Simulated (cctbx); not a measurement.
# Structure factors of SrVO₃: free atoms against the crystal

SrVO₃, cubic, space group Pm3̄m (No. 221), a = 3.878 Å. Static structure factors of the conventional cell, from a PBE density from GPAW (a 550 eV cutoff and 5 × 5 × 5 k-points), are set against those of free spherical atoms at the same places. The cell and the atoms were relaxed with PBE first. The run is spin-polarised and started ferromagnetic. The right panel gives the relative changes of the structure factors for X-rays and for electrons, without the weakest reflections.

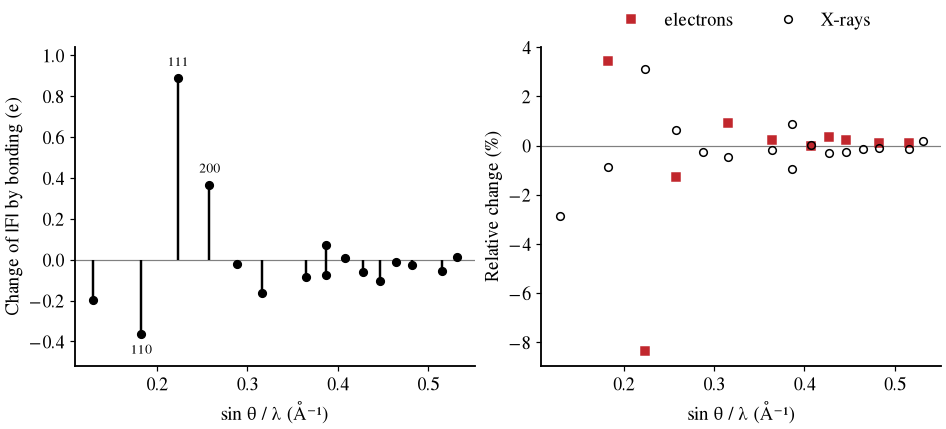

Among the reflections shown the largest change is on 111: |F| goes from 28.38 to 29.27 e, a change of +3.1 %. Past 0.36 Å⁻¹ no reflection shown changes by more than 0.11 e. The outer electrons, which bonding moves, are spread out in space, so they scatter to low angles; the compact cores rule the rest. Electrons feel the nuclei and the electrons together, and at low angles the two nearly cancel, so the same change of density weighs more: for electrons the structure factor of 111 changes by −8.4 %, for X-rays by 3.1 %.

| reflection | d (Å) | free atoms (e) | crystal (e) | change (e) |
| --- | --- | --- | --- | --- |
| 100 | 3.878 | 6.96 | 6.76 | −0.199 |
| 110 | 2.742 | 42.38 | 42.02 | −0.364 |
| 111 | 2.239 | 28.38 | 29.27 | 0.887 |
| 200 | 1.939 | 56.70 | 57.07 | 0.365 |
| 210 | 1.734 | 7.79 | 7.77 | −0.020 |
| 211 | 1.583 | 34.98 | 34.82 | −0.161 |
| 220 | 1.371 | 45.96 | 45.88 | −0.085 |
| 221 | 1.293 | 7.95 | 8.02 | 0.070 |

Values given without a source come from calculations.

Measured cost of this study's runs, whether or not they are used above (SrVO3), on shared hosts:

| program | run | level | atoms | k-mesh | cutoff | hardware | wall time |
| --- | --- | --- | --- | --- | --- | --- | --- |
| GPAW | SCF and density | PBE, spin-polarised | 5 | 5×5×5 | 550 eV | 4 MPI ranks of Arm Neoverse V1 | 12 s |
| cctbx | structure factors | – | – | – | – | 1 thread of Arm Neoverse V1 | 0.25 s |

Each time is that of one step. Some steps read the files of earlier runs, which need not all be listed here.
